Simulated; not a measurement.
Single-point calculation of HfTe2

HfTe2 (slab, 3 atoms in the cell), set up with DFT, PBE, plane waves, PAW, spin-orbit coupling.

The geometry comes from this level: r2SCAN.

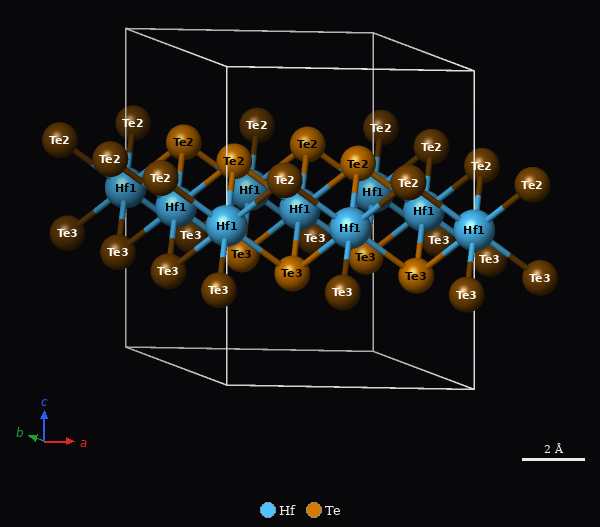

**Figure 1.** The input geometry (ball-and-stick view of the 2 × 2 repeat of the cell, with the vacuum cut short, seen slightly off an axis; neighbours outside the cell are drawn fainter; atoms are numbered from 1 in the order of the input). Near neighbours in the crystal (not all of them lie inside the picture): Hf has 6 Te at 2.90 Å; Te has 3 Hf at 2.90 Å.

## The input
```yaml
crystal:
  lattice:
    - [4.0291920155, 0.0, 0.0]
    - [-2.0145960078, 3.4893826421, 0.0]
    - [0.0, 0.0, 31.3519144792]
  atoms:
    - { symbol: Hf, position: [0.0, 0.0, 0.2870638093] }
    - { symbol: Te, position: [0.3333333333, 0.6666666667, 0.3420470742] }
    - { symbol: Te, position: [0.6666666667, 0.3333333333, 0.2320805445] }
  periodic: [true, true, false]
kpoints:
  mp_grid: { grid: [6, 6, 1] }
hamiltonian:
  xc: pbe
scf:
  occupations: { method: fermi_dirac, width: 0.02 }
  n_extra_bands: 4
output:
  forces: true
  stress: true
  eigenvalues: true
magnetization:
  spin_orbit: true
```

Run as:
```bash
dft run input.yaml --threads 4 --pin off --max-ram 4608MiB --backend cpu --events-out ev --progress --plain --runs-dir out
```

## Output
```
Error: inconsistent input (magnetization.spin_orbit, magnetization.noncollinear): true requires noncollinear: true — spin–orbit coupling acts on 2-spinor wavefunctions; set both flags
```

## What the run reported

```json
{"quantity": "outcome", "value": "refused by the program"}
{"quantity": "hardware", "value": "4 CPU threads, shared host"}
```

## Diagnosis

Some settings of this run were drawn to be unusual or wrong. The program refused the input: “inconsistent input (magnetization.spin_orbit, magnetization.noncollinear): true requires noncollinear: true — spin–orbit coupling acts on 2-spinor wavefunctions; set both flags”

The run behind this (3 atoms in its input) lasted 0.02 s of wall time on 4 threads (processor not recorded). The program was a development build.
